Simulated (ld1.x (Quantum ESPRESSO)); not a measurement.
**A TM potential for osmium, from input to tests**

Do these settings give a usable potential? It is generated, then checked for transferability, scattering, ghosts and hardness.

Program: ld1.x (Quantum ESPRESSO) 7.5. Reference atom: PBE, scalar-relativistic, spherical and spin-unpolarised. All values are calculated.

**1. The design**

Typed settings, in words:

- element: osmium (Os, Z = 76)
- type: norm-conserving Troullier–Martins (Kleinman–Bylander form)
- frozen core: [Xe]
- valence charge: 22
- reference configuration: 4f14 5d6 6s1 6p1
- partial waves: 6s (bound): rc 2.40 bohr; 6p (bound): rc 2.85 bohr; 4f (bound): rc 0.95 bohr; 5d (bound): rc 2.35 bohr
- local potential: the d channel
- core correction: not asked for

The nodes and maxima of the atom's own shells, from an earlier all-electron run, set the scale for the radii.

All-electron outer shells of the reference configuration (PBE, scalar-relativistic, ld1.x):

```tsv
shell	level (eV)	outermost node (bohr)	outermost maximum (bohr)
5s	-93.35	0.51	0.91
4f	-53.77	–	0.40
5p	-52.65	0.55	1.03
5d	-7.92	0.60	1.36
6s	-7.36	1.20	2.45
6p	-2.12	1.43	3.43
```

**2. Generation**

File Os.in:

```
 &input
   title='Os', zed=76., rel=1, dft='PBE', iswitch=3,
   config='[Xe] 4f14 5d6 6s1 6p1',
   nld=4, rlderiv=3.10, eminld=-6.0, emaxld=5.0, deld=0.02
 /
 &inputp
   pseudotype=2, tm=.true., lloc=2,
   nlcc=.false.,
   file_pseudopw='Os.UPF', file_wfcaegen='ae.wfc', file_wfcncgen='nc.wfc', file_beta='beta', file_chi='chi'
 /
4
6S  1  0   1.00   0.00  2.40  2.40  0.0
6P  2  1   1.00   0.00  2.85  2.85  0.0
4F  4  3  14.00   0.00  0.95  0.95  0.0
5D  3  2   6.00   0.00  2.35  2.35  0.0
 &test
   configts(1)='4f14 5d6 6s1 6p1'
 /
```

Started as:

```console
$ ld1.x < Os.in > Os.out
```

What the program wrote to Os.out (without the banner and most projector matrices):

```text
     Program LD1 v.7.5
     --------------------------- All-electron run ----------------------------

     Os
     scalar relativistic calculation

     atomic number is 76.00
     dft =PBE   lsd =0 sic =0 latt =0  beta=0.20 tr2=1.0E-14
     Exchange-correlation= PBE
                           (   1   4   3   4   0   0   0)
     mesh =1275 r(mesh) =  98.91557 a.u. xmin = -7.00 dx = 0.01250
     1 Ry =  13.60569312 eV, c = 137.03599908

     n l     nl                  e(Ry)          e(Ha)          e(eV)
     1 0     1S 1( 2.00)     -5430.2792     -2715.1396    -73882.7119
     2 0     2S 1( 2.00)      -945.8293      -472.9147    -12868.6636
     2 1     2P 1( 6.00)      -823.4905      -411.7453    -11204.1592
     3 0     3S 1( 2.00)      -220.2098      -110.1049     -2996.1076
     3 1     3P 1( 6.00)      -184.2950       -92.1475     -2507.4618
     4 0     4S 1( 2.00)       -46.5766       -23.2883      -633.7076
     4 1     4P 1( 6.00)       -34.7995       -17.3997      -473.4708
     3 2     3D 1(10.00)      -144.2084       -72.1042     -1962.0557
     5 0     5S 1( 2.00)        -6.8613        -3.4307       -93.3532
     5 1     5P 1( 6.00)        -3.8698        -1.9349       -52.6508
     4 2     4D 1(10.00)       -20.1864       -10.0932      -274.6499
     4 3     4F 1(14.00)        -3.9519        -1.9759       -53.7680
     5 2     5D 1( 6.00)        -0.5819        -0.2909        -7.9169
     6 0     6S 1( 1.00)        -0.5410        -0.2705        -7.3606
     6 1     6P 1( 1.00)        -0.1557        -0.0778        -2.1181

     final scf error:  8.4E-15 reached in  32 iterations

     Etot =  -34507.344500 Ry,  -17253.672250 Ha, -469496.339761 eV

     Ekin =   38256.469605 Ry,   19128.234802 Ha,  520505.785411 eV
     Encl =  -85521.902156 Ry,  -42760.951078 Ha,-1163584.756028 eV
     Eh   =   13434.264074 Ry,    6717.132037 Ha,  182782.474319 eV
     Exc  =    -676.176023 Ry,    -338.088011 Ha,   -9199.843464 eV

     normalization and overlap integrals

     s(1S/1S) =  1.000000  <r> =   0.0177  <r2> =    0.0004  r(max) =   0.0110
     s(2S/2S) =  1.000000  <r> =   0.0749  <r2> =    0.0066  r(max) =   0.0636
     s(2P/2P) =  1.000000  <r> =   0.0673  <r2> =    0.0055  r(max) =   0.0520
     s(3S/3S) =  1.000000  <r> =   0.1939  <r2> =    0.0430  r(max) =   0.1794
     s(3P/3P) =  1.000000  <r> =   0.1945  <r2> =    0.0439  r(max) =   0.1772
     s(4S/4S) =  1.000000  <r> =   0.4318  <r2> =    0.2104  r(max) =   0.4042
     s(4P/4P) =  1.000000  <r> =   0.4594  <r2> =    0.2400  r(max) =   0.4250
     s(3D/3D) =  1.000000  <r> =   0.1762  <r2> =    0.0364  r(max) =   0.1450
     s(5S/5S) =  1.000000  <r> =   1.0060  <r2> =    1.1363  r(max) =   0.9110
     s(5P/5P) =  1.000000  <r> =   1.1692  <r2> =    1.5483  r(max) =   1.0323
     s(4D/4D) =  1.000000  <r> =   0.4890  <r2> =    0.2767  r(max) =   0.4357
     s(4F/4F) =  1.000000  <r> =   0.5566  <r2> =    0.3822  r(max) =   0.4042
     s(5D/5D) =  1.000000  <r> =   1.7836  <r2> =    3.8225  r(max) =   1.3590
     s(6S/6S) =  1.000000  <r> =   2.9083  <r2> =    9.6590  r(max) =   2.4455
     s(6P/6P) =  1.000000  <r> =   4.3872  <r2> =   22.6304  r(max) =   3.4273

     ------------------------ End of All-electron run ------------------------

     --------------------- Generating NC pseudopotential ---------------------

      Generating local pot.: lloc=2, matching radius rcloc =   2.3500

      Wfc   6S  rcut= 2.385  Using Troullier-Martins method

      Wfc   6P  rcut= 2.841  Using Troullier-Martins method

      Wfc   4F  rcut= 0.946  Using Troullier-Martins method

     ------------------- End of pseudopotential generation -------------------

     [... the all-electron block is printed once more ...]


     Computing logarithmic derivative in   3.08187

       Warning: n=4, l=3 expected 0 nodes, found 1
       Setting wfc to zero for this iteration
       (This warning will only be printed once per wavefunction)

     Computing logarithmic derivative in   3.08187
     Computing the partial wave expansion
     R is outside the sphere for l=    0 j= 0.00
     R is outside the sphere for l=    1 j= 0.00
       no projector for channel:   2
     R is outside the sphere for l=    3 j= 0.00

     ---------------------- Testing the pseudopotential ----------------------

     Os
     scalar relativistic calculation

     atomic number is 76.00   valence charge is 22.00
     dft =PBE   lsd =0 sic =0 latt =0  beta=0.20 tr2=1.0E-14
     mesh =1275 r(mesh) =  98.91557 xmin = -7.00 dx = 0.01250

     n l     nl             e AE (Ry)        e PS (Ry)    De AE-PS (Ry)
     4 3     4F   1(14.00)       -3.95188       -3.95191        0.00003
     3 2     5D   1( 6.00)       -0.58188       -0.58189        0.00000
     1 0     6S   1( 1.00)       -0.54099       -0.54099        0.00000
     2 1     6P   1( 1.00)       -0.15568       -0.15568       -0.00000

     eps = 4.4E-15  iter = 32

     Etot =  -34507.344500 Ry,  -17253.672250 Ha, -469496.339761 eV
     Etotps =  -504.895139 Ry,    -252.447570 Ha,   -6869.448322 eV

     Ekin =     897.990434 Ry,     448.995217 Ha,   12217.782277 eV
     Encl =   -1054.989368 Ry,    -527.494684 Ha,  -14353.861591 eV
     Ehrt =     459.658048 Ry,     229.829024 Ha,    6253.966339 eV
     Ecxc =     -47.572629 Ry,     -23.786315 Ha,    -647.258597 eV
     Epseu=    -759.981624 Ry,    -379.990812 Ha,  -10340.076751 eV

     ---------------------- End of pseudopotential test ----------------------
```

It took 2.7 s on 1 thread of Neoverse-V1, shared host. (Generation and the later configuration tests together.)

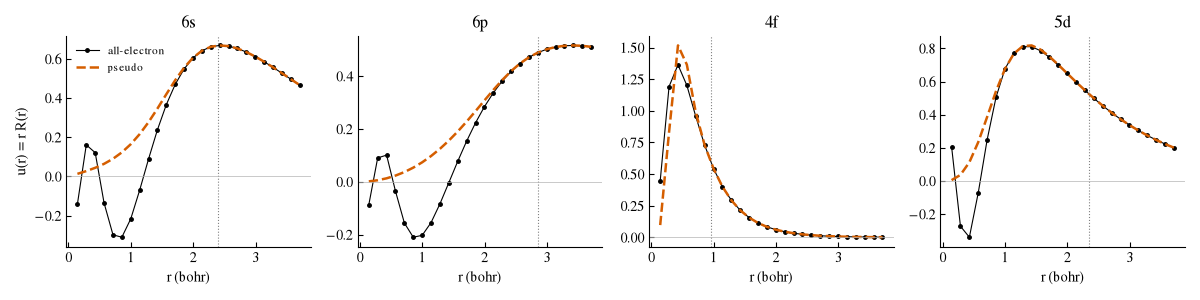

Bound waves of the atom and their pseudo partners (6s, 6p, 4f, 5d), with the matching radii dotted. The curves join 26 sampled radii, too few to resolve the innermost nodes.

**3. Configuration tests**

File Os.test.in:

```
 &input
   title='Os', zed=76., rel=1, dft='PBE', iswitch=2,
   config='[Xe] 4f14 5d6 6s1 6p1'
 /
 &test
   file_pseudo='Os.UPF', nconf=8,
   configts(1)='4f14 5d6 6s1 6p1',
   configts(2)='4f14 5d6 6s2 6p0',
   configts(3)='4f14 5d6 6s1 6p0',
   configts(4)='4f14 5d6 6s0 6p0',
   configts(5)='4f14 5d6 6s0 6p2',
   configts(6)='4f13 5d7 6s2 6p0',
   configts(7)='4f14 5d7 6s1 6p0',
   configts(8)='4f14 5d5 6s0 6p0'
 /
```

Started as:

```console
$ ld1.x < Os.test.in > Os.test.out
```

Os.test.out, the pseudopotential blocks, each with the warnings that came before it:

```text
     Warning: n=4, l=3 expected 0 nodes, found 1
     ---------------------- Testing the pseudopotential ----------------------

     Os
     scalar relativistic calculation

     atomic number is 76.00   valence charge is 22.00
     dft =PBE   lsd =0 sic =0 latt =0  beta=0.20 tr2=1.0E-14
     mesh =1275 r(mesh) =  98.91557 xmin = -7.00 dx = 0.01250

     n l     nl             e AE (Ry)        e PS (Ry)    De AE-PS (Ry)
     4 3     4F   1(14.00)       -3.95188       -3.95191        0.00003
     3 2     5D   1( 6.00)       -0.58188       -0.58189        0.00000
     1 0     6S   1( 1.00)       -0.54099       -0.54099        0.00000
     2 1     6P   1( 1.00)       -0.15568       -0.15568       -0.00000

     eps = 8.6E-15  iter = 28

     Etot =  -34507.344500 Ry,  -17253.672250 Ha, -469496.339761 eV
     Etotps =  -504.895140 Ry,    -252.447570 Ha,   -6869.448330 eV

     Ekin =     897.990435 Ry,     448.995217 Ha,   12217.782285 eV
     Encl =   -1054.989368 Ry,    -527.494684 Ha,  -14353.861594 eV
     Ehrt =     459.658048 Ry,     229.829024 Ha,    6253.966343 eV
     Ecxc =     -47.572629 Ry,     -23.786315 Ha,    -647.258597 eV
     Epseu=    -759.981625 Ry,    -379.990812 Ha,  -10340.076767 eV

     ---------------------- End of pseudopotential test ----------------------

     ---------------------- Testing the pseudopotential ----------------------

     Os
     scalar relativistic calculation

     atomic number is 76.00   valence charge is 22.00
     dft =PBE   lsd =0 sic =0 latt =0  beta=0.20 tr2=1.0E-14
     mesh =1275 r(mesh) =  98.91557 xmin = -7.00 dx = 0.01250

     n l     nl             e AE (Ry)        e PS (Ry)    De AE-PS (Ry)
     4 3     4F   1(14.00)       -3.82038       -3.82615        0.00577  !
     3 2     5D   1( 6.00)       -0.45972       -0.45955       -0.00017
     1 0     6S   1( 2.00)       -0.45176       -0.45210        0.00034
     2 1     6P   1( 0.00)       -0.09329       -0.09321       -0.00008

     eps = 4.5E-15  iter = 27

     Etot =  -34507.716204 Ry,  -17253.858102 Ha, -469501.397053 eV
     Etotps =  -505.267106 Ry,    -252.633553 Ha,   -6874.509193 eV
     dEtot_ae =      -0.371704 Ry
     dEtot_ps =      -0.371967 Ry,   Delta E=       0.000262 Ry

     Ekin =     897.636460 Ry,     448.818230 Ha,   12212.966204 eV
     Encl =   -1057.708795 Ry,    -528.854397 Ha,  -14390.861277 eV
     Ehrt =     462.365058 Ry,     231.182529 Ha,    6290.797096 eV
     Ecxc =     -47.721908 Ry,     -23.860954 Ha,    -649.289635 eV
     Epseu=    -759.837921 Ry,    -379.918961 Ha,  -10338.121580 eV

     ---------------------- End of pseudopotential test ----------------------

     Warning: n=2, l=1 expected 0 nodes, found 1
     ---------------------- Testing the pseudopotential ----------------------

     Os
     scalar relativistic calculation

     atomic number is 76.00   valence charge is 22.00
     dft =PBE   lsd =0 sic =0 latt =0  beta=0.20 tr2=1.0E-14
     mesh =1275 r(mesh) =  98.91557 xmin = -7.00 dx = 0.01250

     n l     nl             e AE (Ry)        e PS (Ry)    De AE-PS (Ry)
     4 3     4F   1(14.00)       -4.41068       -4.39919       -0.01149  !
     3 2     5D   1( 6.00)       -1.03916       -1.03710       -0.00206
     1 0     6S   1( 1.00)       -0.96585       -0.96533       -0.00053
     2 1     6P   1( 0.00)       -0.52175       -0.52175        0.00000

     eps = 8.0E-15  iter = 35

     Etot =  -34507.012330 Ry,  -17253.506165 Ha, -469491.820349 eV
     Etotps =  -504.562881 Ry,    -252.281440 Ha,   -6864.927717 eV
     dEtot_ae =       0.332171 Ry
     dEtot_ps =       0.332259 Ry,   Delta E=      -0.000088 Ry

     Ekin =     897.915073 Ry,     448.957536 Ha,   12216.756930 eV
     Encl =   -1045.206181 Ry,    -522.603090 Ha,  -14220.754544 eV
     Ehrt =     449.984779 Ry,     224.992389 Ha,    6122.354807 eV
     Ecxc =     -47.308539 Ry,     -23.654270 Ha,    -643.665465 eV
     Epseu=    -759.948012 Ry,    -379.974006 Ha,  -10339.619444 eV

     ---------------------- End of pseudopotential test ----------------------

     ---------------------- Testing the pseudopotential ----------------------

     Os
     scalar relativistic calculation

     atomic number is 76.00   valence charge is 22.00
     dft =PBE   lsd =0 sic =0 latt =0  beta=0.20 tr2=1.0E-14
     mesh =1275 r(mesh) =  98.91557 xmin = -7.00 dx = 0.01250

     n l     nl             e AE (Ry)        e PS (Ry)    De AE-PS (Ry)
     4 3     4F   1(14.00)       -5.08019       -5.04560       -0.03459  !
     3 2     5D   1( 6.00)       -1.68483       -1.67831       -0.00651  !
     1 0     6S   1( 0.00)       -1.52855       -1.52328       -0.00527  !
     2 1     6P   1( 0.00)       -1.01023       -1.01023        0.00000

     eps = 7.0E-15  iter = 13

     Etot =  -34505.769134 Ry,  -17252.884567 Ha, -469474.905810 eV
     Etotps =  -503.321680 Ry,    -251.660840 Ha,   -6848.040316 eV
     dEtot_ae =       1.575366 Ry
     dEtot_ps =       1.573460 Ry,   Delta E=       0.001906 Ry

     Ekin =     898.165898 Ry,     449.082949 Ha,   12220.169584 eV
     Encl =   -1031.083391 Ry,    -515.541695 Ha,  -14028.604201 eV
     Ehrt =     436.678304 Ry,     218.339152 Ha,    5941.310994 eV
     Ecxc =     -46.871712 Ry,     -23.435856 Ha,    -637.722131 eV
     Epseu=    -760.210779 Ry,    -380.105389 Ha,  -10343.194562 eV

     ---------------------- End of pseudopotential test ----------------------

     BEWARE! Errors in PS-KS equations
     Warning: n=1, l=0 expected 0 nodes, found 1
     Warning: n=3, l=2 expected 0 nodes, found 1
     ---------------------- Testing the pseudopotential ----------------------

     Os
     scalar relativistic calculation

     atomic number is 76.00   valence charge is 22.00
     dft =PBE   lsd =0 sic =0 latt =0  beta=0.20 tr2=1.0E-14
     mesh =1275 r(mesh) =  98.91557 xmin = -7.00 dx = 0.01250

     n l     nl             e AE (Ry)        e PS (Ry)    De AE-PS (Ry)
     4 3     4F   1(14.00)       -4.06764       -5.04560        0.97796  !
     3 2     5D   1( 6.00)       -0.68651       -1.67831        0.99180  !
     1 0     6S   1( 0.00)       -0.61347       -0.61347        0.00000
     2 1     6P   1( 2.00)       -0.20604       -0.20781        0.00177

     eps = 3.6E-15  iter = 75

     Etot =  -34506.947840 Ry,  -17253.473920 Ha, -469490.942921 eV
     Etotps =  -503.737292 Ry,    -251.868646 Ha,   -6853.695011 eV
     dEtot_ae =       0.396660 Ry
     dEtot_ps =       1.157848 Ry,   Delta E=      -0.761187 Ry

     Ekin =     897.750289 Ry,     448.875144 Ha,   12214.514933 eV
     Encl =   -1031.083391 Ry,    -515.541696 Ha,  -14028.604204 eV
     Ehrt =     436.678304 Ry,     218.339152 Ha,    5941.310999 eV
     Ecxc =     -46.871712 Ry,     -23.435856 Ha,    -637.722133 eV
     Epseu=    -760.210782 Ry,    -380.105391 Ha,  -10343.194606 eV

     ---------------------- End of pseudopotential test ----------------------

     ---------------------- Testing the pseudopotential ----------------------

     Os
     scalar relativistic calculation

     atomic number is 76.00   valence charge is 22.00
     dft =PBE   lsd =0 sic =0 latt =0  beta=0.20 tr2=1.0E-14
     mesh =1275 r(mesh) =  98.91557 xmin = -7.00 dx = 0.01250

     n l     nl             e AE (Ry)        e PS (Ry)    De AE-PS (Ry)
     4 3     4F   1(13.00)       -4.55720       -4.79838        0.24118  !
     3 2     5D   1( 7.00)       -0.53522       -0.56054        0.02532  !
     1 0     6S   1( 2.00)       -0.45575       -0.44250       -0.01325  !
     2 1     6P   1( 0.00)       -0.08977       -0.09256        0.00279

     eps = 8.6E-15  iter = 26

     Etot =  -34504.022954 Ry,  -17252.011477 Ha, -469451.147818 eV
     Etotps =  -501.467478 Ry,    -250.733739 Ha,   -6822.812614 eV
     dEtot_ae =       3.321547 Ry
     dEtot_ps =       3.427662 Ry,   Delta E=      -0.106115 Ry

     Ekin =     859.983092 Ry,     429.991546 Ha,   11700.666047 eV
     Encl =   -1040.984755 Ry,    -520.492378 Ha,  -14163.319128 eV
     Ehrt =     448.128207 Ry,     224.064104 Ha,    6097.094871 eV
     Ecxc =     -46.137920 Ry,     -23.068960 Ha,    -627.738383 eV
     Epseu=    -722.456102 Ry,    -361.228051 Ha,   -9829.516020 eV

     ---------------------- End of pseudopotential test ----------------------

     ---------------------- Testing the pseudopotential ----------------------

     Os
     scalar relativistic calculation

     atomic number is 76.00   valence charge is 22.00
     dft =PBE   lsd =0 sic =0 latt =0  beta=0.20 tr2=1.0E-14
     mesh =1275 r(mesh) =  98.91557 xmin = -7.00 dx = 0.01250

     n l     nl             e AE (Ry)        e PS (Ry)    De AE-PS (Ry)
     4 3     4F   1(14.00)       -3.64126       -3.61229       -0.02897  !
     3 2     5D   1( 7.00)       -0.34575       -0.34354       -0.00221
     1 0     6S   1( 1.00)       -0.39912       -0.40094        0.00182
     2 1     6P   1( 0.00)       -0.07264       -0.07153       -0.00110

     eps = 1.1E-15  iter = 32

     Etot =  -34507.692899 Ry,  -17253.846450 Ha, -469501.079967 eV
     Etotps =  -505.241042 Ry,    -252.620521 Ha,   -6874.154571 eV
     dEtot_ae =      -0.348399 Ry
     dEtot_ps =      -0.345902 Ry,   Delta E=      -0.002496 Ry

     Ekin =     898.837757 Ry,     449.418878 Ha,   12229.310685 eV
     Encl =   -1062.707609 Ry,    -531.353805 Ha,  -14458.873610 eV
     Ehrt =     466.254279 Ry,     233.127140 Ha,    6343.712641 eV
     Ecxc =     -47.921738 Ry,     -23.960869 Ha,    -652.008467 eV
     Epseu=    -759.703730 Ry,    -379.851865 Ha,  -10336.295820 eV

     ---------------------- End of pseudopotential test ----------------------

     ---------------------- Testing the pseudopotential ----------------------

     Os
     scalar relativistic calculation

     atomic number is 76.00   valence charge is 22.00
     dft =PBE   lsd =0 sic =0 latt =0  beta=0.20 tr2=1.0E-14
     mesh =1275 r(mesh) =  98.91557 xmin = -7.00 dx = 0.01250

     n l     nl             e AE (Ry)        e PS (Ry)    De AE-PS (Ry)
     4 3     4F   1(14.00)       -6.08946       -6.08427       -0.00518  !
     3 2     5D   1( 5.00)       -2.57129       -2.56635       -0.00494
     1 0     6S   1( 0.00)       -2.23706       -2.22430       -0.01277  !
     2 1     6P   1( 0.00)       -1.62213       -1.62213        0.00000

     eps = 4.1E-16  iter = 12

     Etot =  -34503.648948 Ry,  -17251.824474 Ha, -469446.059215 eV
     Etotps =  -501.207064 Ry,    -250.603532 Ha,   -6819.269505 eV
     dEtot_ae =       3.695552 Ry
     dEtot_ps =       3.688076 Ry,   Delta E=       0.007476 Ry

     Ekin =     896.715995 Ry,     448.357997 Ha,   12200.442642 eV
     Encl =   -1007.834728 Ry,    -503.917364 Ha,  -13712.290033 eV
     Ehrt =     417.006462 Ry,     208.503231 Ha,    5673.661947 eV
     Ecxc =     -46.068949 Ry,     -23.034474 Ha,    -626.799979 eV
     Epseu=    -761.025843 Ry,    -380.512922 Ha,  -10354.284081 eV

     ---------------------- End of pseudopotential test ----------------------
```

1 test gave no usable energy difference (4f14 5d6 6s0 6p2).

Energies count from the reference configuration 4f14 5d6 6s1 6p1; the error is all-electron less pseudo. A star marks tests that logged a warning.

| valence configuration | charge | ΔE all-electron (eV) | error AE − PS (meV) |
| --- | --- | --- | --- |
| 4f14 5d6 6s2 6p0 | 0 | -5.057 | +3.6 |
| 4f14 5d6 6s1 6p0 * | +1 | 4.519 | -1.2 |
| 4f14 5d6 6s0 6p0 | +2 | 21.434 | +26 |
| 4f13 5d7 6s2 6p0 | 0 | 45.192 | -1444 |
| 4f14 5d7 6s1 6p0 | 0 | -4.740 | -34 |
| 4f14 5d5 6s0 6p0 | +3 | 50.281 | +102 |

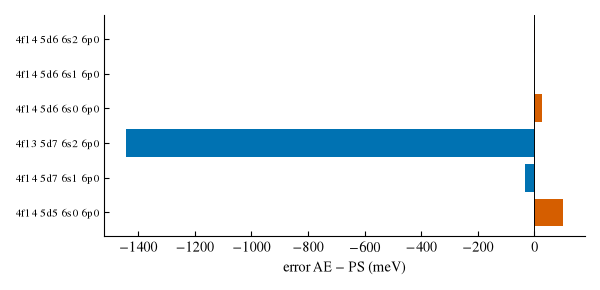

Error of the potential in each test configuration.

**4. Logarithmic derivatives**

Taken from the files of the generation run. The phase is arctan(r·u′/u) with u = r·R, unwrapped, with energies in Ry. A pole is an energy at which the radial function vanishes at the test radius. The pseudo phase is shifted by a multiple of π to meet the all-electron one at the reference energy. Levels narrower than the energy grid can be missing from the poles. The last column is the largest difference on the grid between −1 and +1 Ry.

| channel | radius (bohr) | reference (Ry) | poles AE | poles PS | window around the reference with phases within 0.05 rad (Ry) | largest difference near zero (rad) |
| --- | --- | --- | --- | --- | --- | --- |
| s | 3.08 | -0.54 | 0.55 | -3.77, 0.53 | -3.8 to 2.1 | 0.004 |
| p | 3.08 | -0.16 | -3.86, 1.80 | -0.53, 1.86 | -0.4 to 3.9 | 3.116 |
| d | 3.08 | -0.58 | -0.38, 4.00 | -0.38, 4.03 | the whole range | 0.004 |
| f | 3.08 | -3.95 | -3.95, 2.65 | -3.95, 2.82 | below 0.9 | 0.023 |

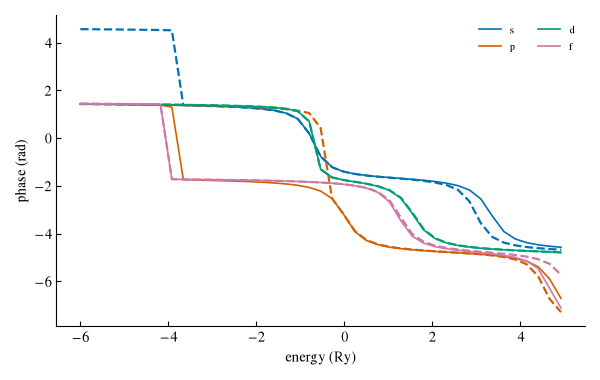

All-electron (solid) and pseudo (dashed) phases against energy.

**5. Plane-wave convergence, by spherical Bessel functions**

This step uses the generator's waves and projectors in a separate script. Basis: spherical Bessel functions vanishing at 20 bohr, q² up to the cutoff; potential fixed at the reference.

Even at 400 Ry an occupied level stays 6 mRy from its reference, so no cutoffs are read. Ghost test: ghost states, bound below the all-electron valence or empty levels of the same l: s at -51.4 eV, p at -7.2 eV.

**6. Results**

| quantity | value |
| --- | --- |
| cutoffs | not determined |
| bound ghosts | s at -51.43 eV, p at -7.22 eV |
| largest test error (AE − PS) | -1444 meV, for 4f13 5d7 6s2 6p0 (1 test unsolved) |
| largest phase difference near zero energy, channels read | 3.116 rad |

In words: It has a bound ghost (s, p), a state that the atom doesn't have, and that rules the file out. By total energies transferability is poor: the largest error is 1444 meV on 45.2 eV, for 4f13 5d7 6s2 6p0. That test lies far up in energy; among those under 40 eV, nearer to bonding, the largest error is 34 meV. Of the tests 1 gave no usable energy difference, which is a warning in itself. Even at 400 Ry an occupied level stays 6 mRy from its reference, so no cutoffs are read. Near zero energy the largest phase difference among the channels read is 3.12 rad, in the p channel. A step near π is an extra or missing state, not a misfit of shape. The pseudo curves have poles with no partner nearby in the atom's: s at -3.77 Ry, p at -0.53 Ry. Note that the frozen 5p shell (-53 eV) lies hardly deeper, if at all, than the valence 4f shell (-54 eV). These are tests on the free atom; a crystal test is still owed.
